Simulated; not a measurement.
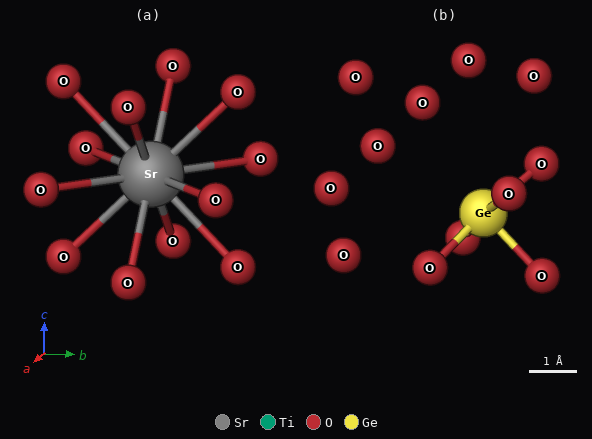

Left: perfect SrTiO3. Right: the same region with one point defect, after relaxing the atoms in a supercell of 135 sites. Style: ball-and-stick. Shown: the atoms within 3.3 Å of one point, slightly off an axis.

Computed with DFT, PBEsol, PAW, plane waves. Settings: plane-wave cutoff 420 eV; k-point mesh 1 × 1 × 1; mesh shifted by (0.25, 0.25, 0.25); no spin polarisation. Fermi-Dirac smearing of 0.01 eV. A uniform background neutralises the charged cell. The axes drawn are those of the host's conventional cell.

**Which defect is it?**

A strontium atom is replaced by germanium.

The charge state of the cell is +2.

**What does the relaxation do around it?**

In the host the Sr atom has 12 O at 2.75 Å; the Ge atom ends with 5 O at 1.86 to 1.88 Å. Of the host's atoms, an oxygen atom moves furthest from its site, by 0.58 Å. The Ge atom itself moves 1.16 Å from where it was put.

Limits of the set-up: the cell is charged, on a uniform background, and energies carry no finite-size correction.

Run time: the PBEsol relaxation behind this (135 atoms in its input) needed 32 s (wall time) on one NVIDIA GB200 GPU, with 8 threads of Arm Neoverse V2. The machine was shared, and the program was a development build.
